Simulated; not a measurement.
# CuMo4: one candidate of a structure search

Aim: relax a trial structure of CuMo4 and see where it ends.

Method: DFT PBE, scalar-relativistic, plane waves, PAW.

### 1 The system as given

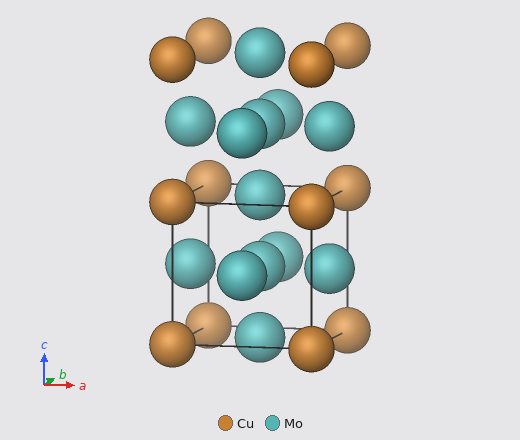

Start, viewed slightly off an axis; copper orange, molybdenum teal. 1×1×2 cells are drawn. Atoms on the faces are drawn again on the opposite ones.

As a file:

```xyz
5
Lattice="4.6114 0.0000 0.0000 0.0000 4.6114 0.0000 0.0000 0.0000 4.6114" Properties=species:S:1:pos:R:3 pbc="T T T"
Cu    0.0000    0.0000    0.0000
Mo    0.0000    2.3057    2.3057
Mo    2.3057    0.0000    2.3057
Mo    2.3057    2.3057    0.0000
Mo    2.3057    2.3057    2.3057
```

A structure generator made this guess: random cell by space group and Wyckoff sites (Pm-3m, No. 221). The dimensions are guesses.

### 2 The guess as it stands, on a coarse mesh

input.yaml reads:

```yaml
crystal:
  lattice:
    - [4.61142093, 0.0, 0.0]
    - [0.0, 4.61142093, 0.0]
    - [0.0, 0.0, 4.61142093]
  atoms:
    - { symbol: Cu, position: [0.0, 0.0, 0.0] }
    - { symbol: Mo, position: [0.0, 0.5, 0.5] }
    - { symbol: Mo, position: [0.5, 0.0, 0.5] }
    - { symbol: Mo, position: [0.5, 0.5, 0.0] }
    - { symbol: Mo, position: [0.5, 0.5, 0.5] }
basis:
  ecutwfc: 420
kpoints:
  mp_grid: { grid: [4, 4, 4] }
hamiltonian:
  xc: pbe
scf:
  occupations: { method: gaussian, width: 0.1 }
  lower_state_search: "off"
output:
  forces: true
  stress: true
  eigenvalues: true
```

Command:

```
> dft run input.yaml --threads 1 --pin off --max-ram 2560MiB --backend cpu --events-out ev --progress --plain --runs-dir out
```

The program printed, cut to the lines that bear on the results:

```text
Warning: RAYON_NUM_THREADS=1 ignored (pool sized by the plan → 1); use --threads N
[...]
Pseudopotentials: kind: paw
Pseudopotential: Cu, paw, valence charge 19, recommended cutoff 420 eV (normal), Cu.paw
Pseudopotential: Mo, paw, valence charge 14, recommended cutoff 420 eV (normal), Mo.paw
Functional definition: PBE
[...]
Crystal: 5 atoms, lattice volume = 98.063 Å³
Basis set: ecut = 420 eV, 1935 PW (Γ), exchange–correlation on 64×64×64 points (8 copies of the dense FFT grid, shifted against one another)
Bands: 45, of which v1, the nominal top of the filled ones, is band 38 counted from 1 (37 counted from 0)
Symmetry: 48 space group operations
Space group: Pm-3m (ITA 221), of the structure as read, at distance tolerance 4.6e-5 Å
k-points: 10 of 64
[...]
SCF iter   1: F=—  HF=-26439.650641 eV  |F-HF|=—  |Δ(HF+E_count)|=         —  Δρ=1.64e-2  dr2=7.72e-2  ethr=1.77e-3  ⟨swp⟩=4.7  Hψ=1503  notcnv=0
[...]
SCF iter   7: F=-26439.644333 eV  HF=-26439.644333 eV  |F-HF|=5.46e-8  |Δ(HF+E_count)|=   8.16e-8  Δρ=8.32e-6  dr2=7.98e-8  ethr=1.33e-10  ⟨swp⟩=6.6  Hψ=1937  notcnv=0
[...]
SCF converged after 7 iterations
Free energy (F): -26439.644333 eV
[...]
E sigma→0 (E₀):  -26439.614876 eV
Entropy (-TS):   -0.058913 eV (-11.783 meV/atom)
Fermi energy:    14.383987 eV
[...]
--- Forces (eV/Å), atoms counted from 1 ---
  atom   1  Cu     0.00000000     0.00000000     0.00000000
  atom   2  Mo     0.00000000    -0.00000000    -0.00000000
  atom   3  Mo     0.00000000    -0.00000000    -0.00000000
  atom   4  Mo     0.00000000     0.00000000    -0.00000000
  atom   5  Mo     0.00000000    -0.00000000     0.00000000
[...]
--- Stress (GPa, compression-positive) ---
        3.673788       0.000000       0.000000
       -0.000000       3.673788       0.000000
        0.000000       0.000000       3.673788
  P = ⅓ Tr σ = 3.6738 GPa (36.738 kbar)
--- Band table (eV; the first three rows and the last of 10) ---
[...]
```

Run time: 2.5 s. Hardware: 1 thread of AMD EPYC 7R43 (Zen 3), shared host; peak memory 0.42 GiB.

Read-out: pressure 3.7 GPa, largest force 0.00 eV/Å, gap on this mesh none (metal). A cheap, loose relaxation comes first.

### 3 Rough relaxation on the coarse mesh

Edit input.yaml of step 2 so:

```diff
@@ -24 +24,6 @@
   eigenvalues: true
+relax:
+  adjacent_minimum: "off"
+  f_tol: 0.04
+  max_steps: 70
+  cell: { stress_tol: 0.4 }
```

Command:

```
> dft run input.yaml --threads 1 --pin off --max-ram 2560MiB --backend cpu --events-out ev --progress --plain --runs-dir out
```

The program printed:

```text
Warning: RAYON_NUM_THREADS=1 ignored (pool sized by the plan → 1); use --threads N
Engine: dft, x86_64-unknown-linux-gnu
[... 4 set-up lines as earlier in the session ...]
  parameter kappa = 0.804
  parameter beta = 0.06672455060314922
  exchange = pbe_x(kappa = kappa, mu = beta*pi^2/3)
  correlation = pbe_c(beta = beta)
Crystal: 5 atoms, lattice volume = 98.063 Å³
Basis set: ecut = 420 eV, 1935 PW (Γ), exchange–correlation on 64×64×64 points (8 copies of the dense FFT grid, shifted against one another)
Bands: 45, of which v1, the nominal top of the filled ones, is band 38 counted from 1 (37 counted from 0)
[... 2 set-up lines as earlier in the session ...]
k-points: 10 of 64
Non-local potential: Cu, projectors of the file, l = 0: 3, l = 1: 2, l = 2: 3, l = 3: 1
Non-local potential: Mo, projectors of the file, l = 0: 3, l = 1: 2, l = 2: 2, l = 3: 1
PAW form: soft (Blöchl's): semilocal exchange-correlation on the pseudo side does not see the compensation charge
PAW one-centre angular grid: Cu, 590 points (default); XC on 64 Gauss nodes
PAW one-centre angular grid: Mo, 590 points (default); XC on 64 Gauss nodes
Initial density: superposition of atomic densities (neutral atoms: chi_scale 0, normalization atom), corrected by the library's trained network
Initial wavefunctions: pseudopotential atomic-orbital guess
Functional: x = pbe(κ = 0.804, μ = 0.2195149727645171), c = pbe(β = 0.06672455060314922)
SCF iter   1: F=—  HF=-26439.650641 eV  |F-HF|=—  |Δ(HF+E_count)|=         —  Δρ=1.64e-2  dr2=7.72e-2  ethr=1.77e-3  ⟨swp⟩=4.7  Hψ=1503  notcnv=0
preconditioner: auto → Kerker (q_TF=auto, 2.609 Å⁻¹)  [metal: Δε(μ)=0.023 eV  Ē_g=3.841 eV  σ=0.100 eV  W_gap=0.13  n_scr=26 (ndim 8)  ℏωp=22.2 eV  f_vac=0.000  D(μ)=11.34/eV (n_scr^D=170)]
SCF iter   2: F=—  HF=-26439.645553 eV  |F-HF|=—  |Δ(HF+E_count)|=   5.09e-3  Δρ=8.60e-3  dr2=2.31e-2  ethr=1.03e-4  ⟨swp⟩=1.3  Hψ=558  notcnv=0
SCF iter   3: F=—  HF=-26439.644304 eV  |F-HF|=—  |Δ(HF+E_count)|=   1.25e-3  Δρ=1.18e-3  dr2=9.35e-4  ethr=3.08e-5  ⟨swp⟩=1.3  Hψ=443  notcnv=0  defer=2
SCF iter   4: F=—  HF=-26439.644301 eV  |F-HF|=—  |Δ(HF+E_count)|=   3.35e-6  Δρ=5.96e-4  dr2=3.61e-4  ethr=1.25e-6  ⟨swp⟩=2.2  Hψ=707  notcnv=0  defer=2
SCF iter   5: F=—  HF=-26439.644267 eV  |F-HF|=—  |Δ(HF+E_count)|=   3.34e-5  Δρ=1.67e-4  dr2=2.95e-5  ethr=4.81e-7  ⟨swp⟩=2.0  Hψ=519  notcnv=0  defer=2
SCF iter   6: F=—  HF=-26439.644333 eV  |F-HF|=—  |Δ(HF+E_count)|=   6.57e-5  Δρ=5.75e-5  dr2=3.60e-6  ethr=3.94e-8  ⟨swp⟩=2.0  Hψ=589  notcnv=0  defer=2
SCF iter   7: F=-26439.644333 eV  HF=-26439.644333 eV  |F-HF|=5.46e-8  |Δ(HF+E_count)|=   8.16e-8  Δρ=8.32e-6  dr2=7.98e-8  ethr=1.33e-10  ⟨swp⟩=6.6  Hψ=1937  notcnv=0
SCF 1 converged in 7 iterations: F = -26439.644333 eV  dr2 = 7.98e-8
relax step   1: F+E_penalty+E_count = -26439.64433288 eV  Δ(F+E_penalty+E_count) = +0.000e0 eV  max|allowed force component| = 6.406e-29 eV/Å  Δτ_max = 0.0000 Å  P = +3.674 GPa  Ω = 98.063 Å³  (7 SCF iters, dr2 threshold 1.00e-7 eV, accepted)
Crystal: 5 atoms, lattice volume = 101.592 Å³
Initial density: handed on by an earlier stage of this run
Initial wavefunctions: those handed on with the density
iter 1 solved again at ethr=1.11e-4 eV; its pass at ethr=3.10e-3 eV (dr2=8.31e-2 eV) is discarded
SCF iter   1: F=—  HF=-26439.684904 eV  |F-HF|=—  |Δ(HF+E_count)|=         —  Δρ=8.55e-3  dr2=8.39e-2  ethr=1.11e-4  ⟨swp⟩=1.0  Hψ=1897  notcnv=0
preconditioner: auto → Kerker (q_TF=auto, 2.594 Å⁻¹)  [metal: Δε(μ)=0.008 eV  Ē_g=3.734 eV  σ=0.100 eV  W_gap=0.05  n_scr=26 (ndim 8)  ℏωp=21.8 eV  f_vac=0.000  D(μ)=12.88/eV (n_scr^D=178)]
SCF iter   2: F=—  HF=-26439.678784 eV  |F-HF|=—  |Δ(HF+E_count)|=   6.12e-3  Δρ=2.81e-3  dr2=1.36e-2  ethr=1.11e-4  ⟨swp⟩=2.0  Hψ=494  notcnv=0
SCF iter   3: F=—  HF=-26439.677350 eV  |F-HF|=—  |Δ(HF+E_count)|=   1.43e-3  Δρ=1.42e-3  dr2=3.02e-3  ethr=1.82e-5  ⟨swp⟩=1.6  Hψ=473  notcnv=0
SCF iter   4: F=—  HF=-26439.677103 eV  |F-HF|=—  |Δ(HF+E_count)|=   2.47e-4  Δρ=3.97e-4  dr2=1.05e-4  ethr=4.03e-6  ⟨swp⟩=1.8  Hψ=493  notcnv=0
SCF iter   5: F=—  HF=-26439.677221 eV  |F-HF|=—  |Δ(HF+E_count)|=   1.18e-4  Δρ=6.59e-5  dr2=1.67e-6  ethr=1.40e-7  ⟨swp⟩=2.2  Hψ=822  notcnv=0
SCF iter   6: F=—  HF=-26439.677222 eV  |F-HF|=—  |Δ(HF+E_count)|=   5.93e-7  Δρ=1.64e-5  dr2=3.31e-7  ethr=6.67e-10  ⟨swp⟩=6.3  Hψ=1906  notcnv=0
SCF iter   7: F=-26439.677222 eV  HF=-26439.677222 eV  |F-HF|=9.32e-8  |Δ(HF+E_count)|=   1.48e-7  Δρ=1.02e-5  dr2=1.13e-7  ethr=4.42e-10  ⟨swp⟩=3.7  Hψ=1282  notcnv=0
SCF 2 converged in 7 iterations: F = -26439.677222 eV  dr2 = 1.13e-7
relax step   2: F+E_penalty+E_count = -26439.67722179 eV  Δ(F+E_penalty+E_count) = -3.289e-2 eV  max|allowed force component| = 1.735e-29 eV/Å  Δτ_max = 0.0000 Å  P = -0.500 GPa  Ω = 101.592 Å³  energy of the carried Pulay correction = -8.258e-4 eV  (7 SCF iters, dr2 threshold 5.00e-7 eV, accepted)
Crystal: 5 atoms, lattice volume = 101.156 Å³
iter 1 solved again at ethr=1.64e-6 eV; its pass at ethr=3.10e-3 eV (dr2=1.23e-3 eV) is discarded
SCF iter   1: F=—  HF=-26439.678028 eV  |F-HF|=—  |Δ(HF+E_count)|=         —  Δρ=1.02e-3  dr2=1.16e-3  ethr=1.64e-6  ⟨swp⟩=2.2  Hψ=1757  notcnv=0
preconditioner: auto → Kerker (q_TF=auto, 2.596 Å⁻¹)  [metal: Δε(μ)=0.037 eV  Ē_g=3.723 eV  σ=0.100 eV  W_gap=0.20  n_scr=26 (ndim 8)  ℏωp=21.8 eV  f_vac=0.000  D(μ)=12.12/eV (n_scr^D=170)]
SCF iter   2: F=—  HF=-26439.677944 eV  |F-HF|=—  |Δ(HF+E_count)|=   8.43e-5  Δρ=3.25e-4  dr2=1.69e-4  ethr=1.54e-6  ⟨swp⟩=1.9  Hψ=485  notcnv=0
SCF iter   3: F=—  HF=-26439.678036 eV  |F-HF|=—  |Δ(HF+E_count)|=   9.21e-5  Δρ=1.72e-4  dr2=3.78e-5  ethr=2.25e-7  ⟨swp⟩=1.9  Hψ=506  notcnv=0
SCF iter   4: F=—  HF=-26439.678033 eV  |F-HF|=—  |Δ(HF+E_count)|=   3.40e-6  Δρ=3.94e-5  dr2=1.13e-6  ethr=5.04e-8  ⟨swp⟩=2.0  Hψ=518  notcnv=0
iter 5 did not close the SCF: its close was put off for the readings that it lacked (scf_convergence_deferred on its scf_iter line)
SCF iter   5: F=-26439.678033 eV  HF=-26439.678033 eV  |F-HF|=4.00e-8  |Δ(HF+E_count)|=   3.30e-7  Δρ=5.84e-6  dr2=1.69e-8  ethr=1.50e-9  ⟨swp⟩=2.0  Hψ=811  notcnv=0
SCF iter   6: F=-26439.678033 eV  HF=-26439.678033 eV  |F-HF|=2.86e-9  |Δ(HF+E_count)|=   8.69e-9  Δρ=1.65e-6  dr2=3.23e-9  ethr=2.25e-11  ⟨swp⟩=1.6  Hψ=1390  notcnv=0
SCF 3 converged in 6 iterations: F = -26439.678033 eV  dr2 = 3.23e-9
relax step   3: F+E_penalty+E_count = -26439.67803312 eV  Δ(F+E_penalty+E_count) = -8.113e-4 eV  max|allowed force component| = 5.580e-29 eV/Å  Δτ_max = 0.0000 Å  P = -0.020 GPa  Ω = 101.156 Å³  energy of the carried Pulay correction = -7.253e-4 eV  (6 SCF iters, dr2 threshold 5.00e-7 eV, accepted)
Initial wavefunctions: pseudopotential atomic-orbital guess (no wavefunctions were taken with the density)
iter 1 solved again at ethr=2.33e-7 eV; its pass at ethr=3.10e-3 eV (dr2=1.75e-4 eV) is discarded
SCF iter   1: F=—  HF=-26439.678179 eV  |F-HF|=—  |Δ(HF+E_count)|=         —  Δρ=2.89e-4  dr2=2.08e-6  ethr=2.33e-7  ⟨swp⟩=3.0  Hψ=2745  notcnv=0
preconditioner: auto → Kerker (q_TF=auto, 2.596 Å⁻¹)  [metal: Δε(μ)=0.035 eV  Ē_g=3.726 eV  σ=0.100 eV  W_gap=0.19  n_scr=26 (ndim 8)  ℏωp=21.8 eV  f_vac=0.000  D(μ)=12.22/eV (n_scr^D=178)]
SCF iter   2: F=—  HF=-26439.678569 eV  |F-HF|=—  |Δ(HF+E_count)|=   3.90e-4  Δρ=1.47e-4  dr2=6.31e-7  ethr=2.78e-9  ⟨swp⟩=2.0  Hψ=495  notcnv=0
SCF iter   3: F=—  HF=-26439.678666 eV  |F-HF|=—  |Δ(HF+E_count)|=   9.70e-5  Δρ=1.32e-5  dr2=6.33e-8  ethr=8.41e-10  ⟨swp⟩=2.0  Hψ=535  notcnv=0
iter 4 did not close the SCF: its close was put off for the readings that it lacked (scf_convergence_deferred on its scf_iter line)
SCF iter   4: F=-26439.678666 eV  HF=-26439.678666 eV  |F-HF|=5.78e-10  |Δ(HF+E_count)|=   2.46e-7  Δρ=1.11e-6  dr2=3.80e-10  ethr=8.44e-11  ⟨swp⟩=2.0  Hψ=793  notcnv=0
iter 5 did not close the SCF: its close was put off for the readings that it lacked (scf_convergence_deferred on its scf_iter line)
SCF iter   5: F=-26439.678666 eV  HF=-26439.678666 eV  |F-HF|=3.20e-10  |Δ(HF+E_count)|=  5.64e-10  Δρ=8.47e-7  dr2=4.14e-10  ethr=1.00e-12  ⟨swp⟩=2.0  Hψ=810  notcnv=0
SCF iter   6: F=-26439.678666 eV  HF=-26439.678666 eV  |F-HF|=1.09e-10  |Δ(HF+E_count)|=  5.28e-10  Δρ=3.40e-7  dr2=8.98e-11  ethr=1.00e-12  ⟨swp⟩=2.4  Hψ=1196  notcnv=0
SCF 4 converged in 6 iterations: F = -26439.678666 eV  dr2 = 8.98e-11
relax step   4: F+E_penalty+E_count = -26439.67866579 eV  Δ(F+E_penalty+E_count) = -6.327e-4 eV  max|allowed force component| = 1.033e-28 eV/Å  Δτ_max = 0.0000 Å  P = -0.022 GPa  Ω = 101.156 Å³  stress off target by 2.23e-2 GPa  SCF on the basis re-selected at this cell (its energy is not comparable with the rows above)  (6 SCF iters)
basis re-selected at this cell: Δ(F+E_penalty+E_count) = -6.327e-4 eV, ΔP = -0.002 GPa vs the last step (what re-selecting the basis moved, of the pressure what is left beyond the Pulay correction that the steps carried, after the strain that the cell walked since its last selection, with what the two solves' SCF thresholds leave and, on support functions, any second-order correction that the steps lacked; it is no measure of the basis error at this ecutwfc). This SCF's stress stands 2.23e-2 GPa from its target on what of the cell is left free (relax.cell.stress_tol is 4.00e-1 GPa) and its largest allowed force component is 1.03e-28 eV/Å (relax.f_tol is 4.00e-2 eV/Å): within both
SCF converged after 6 iterations
Free energy (F): -26439.678666 eV
Harris-Foulkes:  -26439.678666 eV  (|F-HF|=1.09e-10)
Internal energy: -26439.617567 eV  (E = F + TS)
E sigma→0 (E₀):  -26439.648116 eV
Entropy (-TS):   -0.061099 eV (-12.220 meV/atom)
Fermi energy:    13.802878 eV
--- Per-component energies (eV) ---
  E_band       = -1015.957259
  E_kinetic    = 2063.849976
  E_local      = -9688.523689  (includes V_loc(G=0)·N_el)
  E_nonlocal   = 980.654342
  E_hartree    = 3846.906912
  E_xc         = -814.763463
  E_vxc        = -1019.765113  (∫ρ·V_xc dr)
  E_paw        = -14479.059167  (= ΣΔE_a)
  E_vpaw       = -1045.987642  (= ΣTr[D̂ρ^β])
  E_aug_tail   = 0.000443  (compensation charges beyond the density's cutoff)
  E_ewald      = -8348.682920
  E_smearing   = -0.061099  (= −TS)
  E_closure    = 0.000000  (closes the sum)
  Σ components = -26439.678666   (vs F -26439.678666, Δ=0.00e0)
--- Forces (eV/Å), atoms counted from 1 ---
  atom   1  Cu    -0.00000000    -0.00000000    -0.00000000
  atom   2  Mo     0.00000000     0.00000000    -0.00000000
  atom   3  Mo     0.00000000     0.00000000    -0.00000000
  atom   4  Mo    -0.00000000    -0.00000000     0.00000000
  atom   5  Mo    -0.00000000     0.00000000     0.00000000
  max |Σ_I F_I| component: 7.26e-29 eV/Å
--- Stress (GPa, compression-positive) ---
       -0.022276       0.000000       0.000000
        0.000000      -0.022276       0.000000
        0.000000       0.000000      -0.022276
  P = ⅓ Tr σ = -0.0223 GPa (-0.223 kbar)
--- Band table (eV; the first three rows and the last of 10) ---
  k-point 0: bands = ["-98.0369", "-55.4194", "-55.4194", "-55.4194", "-47.6130", "-47.2320", "-47.2320", "-46.5320", "-23.0162", "-23.0162", "-23.0162", "-21.2416", "-21.2416", "-21.2416", "-21.2391", "-21.2391", "-21.2391", "-19.6221", "-19.6221", "-19.6221", "8.0295", "8.6855", "8.6855", "8.6855", "9.1035", "9.1035", "10.6713", "11.1253", "11.1253", "11.7651", "11.7651", "11.7651", "12.8131", "12.8131", "14.3173", "14.3173", "14.3173", "15.4511", "15.4511", "15.4511", "15.4902", "15.4902", "15.4902", "15.6410", "18.2472"]
  k-point 1: bands = ["-98.0369", "-55.4194", "-55.4194", "-55.4194", "-47.5713", "-47.2384", "-47.2320", "-46.5755", "-23.0072", "-23.0072", "-22.5884", "-21.2542", "-21.2486", "-21.2486", "-21.2402", "-21.2402", "-21.2400", "-20.1479", "-19.6278", "-19.6278", "8.5090", "8.7473", "9.1305", "9.1323", "9.1323", "9.7503", "11.0920", "11.2661", "11.3326", "11.7042", "11.8022", "11.8022", "12.4804", "12.9686", "13.5398", "13.5398", "14.1963", "14.1988", "14.2952", "14.2952", "15.1685", "15.4911", "17.1588", "17.1588", "17.8213"]
  k-point 2: bands = ["-98.0369", "-55.4194", "-55.4194", "-55.4194", "-47.5235", "-47.2479", "-47.2320", "-46.6219", "-22.9981", "-22.9981", "-21.5823", "-21.5723", "-21.2569", "-21.2569", "-21.2410", "-21.2403", "-21.2403", "-20.9437", "-19.6334", "-19.6334", "8.8131", "9.1560", "9.1981", "9.7905", "9.7905", "10.0009", "11.0674", "11.5484", "11.6365", "11.7031", "11.7031", "11.9544", "12.7979", "12.8372", "12.8372", "13.3613", "13.7148", "13.7148", "13.9009", "14.0839", "14.4177", "15.4921", "15.6940", "17.4432", "17.4432"]
  k-point 9: bands = ["-98.0369", "-55.4194", "-55.4194", "-55.4194", "-47.2478", "-47.2478", "-47.2478", "-46.9142", "-21.6225", "-21.5464", "-21.5464", "-21.3450", "-21.3450", "-21.3450", "-21.2688", "-21.2688", "-21.2688", "-21.1708", "-21.1708", "-21.1708", "10.3601", "10.7271", "10.7271", "10.7271", "11.6685", "11.6685", "11.6685", "11.8742", "11.8742", "12.2020", "12.2020", "12.2020", "12.7158", "12.7158", "12.7158", "13.7406", "13.7406", "13.9941", "13.9941", "13.9941", "14.6470", "14.7395", "14.7395", "15.3625", "15.3625"]
--- Relaxed structure (3 steps of the walk, 3 accepted, 1 SCFs on fresh bases) ---
  F+E_penalty+E_count = -26439.67866579 eV   max|allowed force component| = 1.033e-28 eV/Å   (the final SCF, on the basis selected at the relaxed cell)
  cell:  # Å, volume = 101.1562 Å³
    - [4.6594096766998465, -2.575429756361577e-34, 8.9876730738071e-34]
    - [-2.575429756361577e-34, 4.6594096766998465, 0.0]
    - [8.9876730738071e-34, 0.0, 4.6594096766998465]
  atoms:
    - { symbol: Cu, position: [-1.0023443829341057e-34, 2.723383609880944e-35, 1.0441087322230755e-35] }
    - { symbol: Mo, position: [2.505860957332022e-35, 0.49999999999999994, 0.49999999999999994] }
    - { symbol: Mo, position: [0.49999999999999994, -1.8663443588493374e-35, 0.49999999999999994] }
    - { symbol: Mo, position: [0.49999999999999994, 0.49999999999999994, -2.0882174644460257e-35] }
    - { symbol: Mo, position: [0.49999999999999994, 0.49999999999999994, 0.49999999999999994] }
```

It took 10 s on 1 thread of AMD EPYC 7R43 (Zen 3), shared host; peak memory 0.44 GiB.

The steps of the relaxation:

| step | E - E(step 1) (eV/cell) | largest force component (eV/Å) | pressure (GPa) | volume (Å³) |
| --- | --- | --- | --- | --- |
| 1 | 0.0000 | 0.0000 | 3.67 | 98.06 |
| 2 | -0.0329 | 0.0000 | -0.50 | 101.59 |
| 3 | -0.0337 | 0.0000 | -0.02 | 101.16 |
| 4 | -0.0343 | 0.0000 | -0.02 | 101.16 |

Step 1 is the start. Step 4 repeats the geometry before it on a plane-wave basis chosen anew for that cell, so its energy need not be comparable with the rows above.

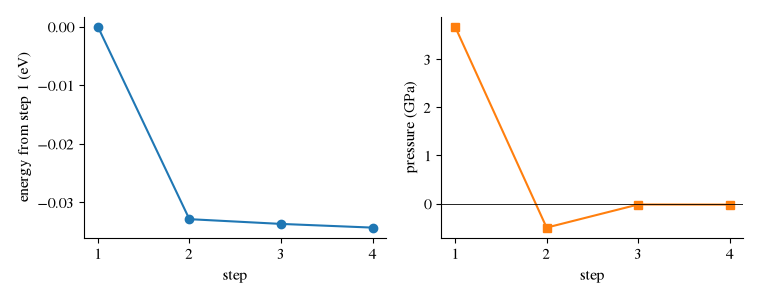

Energy and pressure along the relaxation.

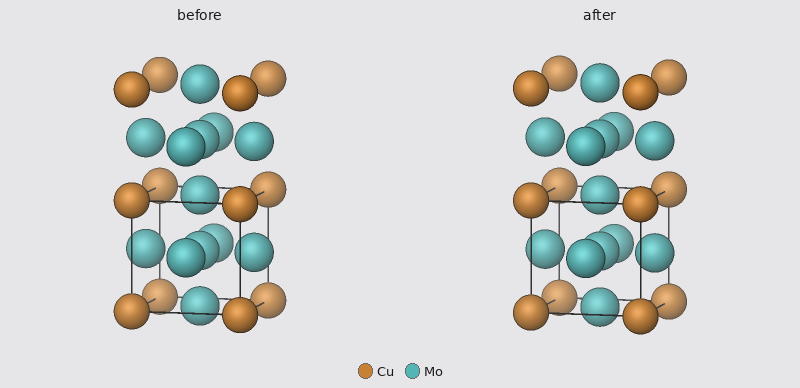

The structure before (left) and after (right) the relaxation, drawn at the same scale. The change is too small to see at this scale.

|  | before | after | change |
| --- | --- | --- | --- |
| a (Å) | 4.611 | 4.659 | +1.0 % |
| b (Å) | 4.611 | 4.659 | +1.0 % |
| c (Å) | 4.611 | 4.659 | +1.0 % |
| volume (Å³/atom) | 19.61 | 20.23 | +3.2 % |
| shortest distance (Å) | 2.306 | 2.330 | +1.0 % |
| space group (0.01 Å) | Pm-3m | Pm-3m | same |

Forces and stress were held to the start's 48 operations: a distortion of lower symmetry was not tested.

(Continued in part 2 of 2.)
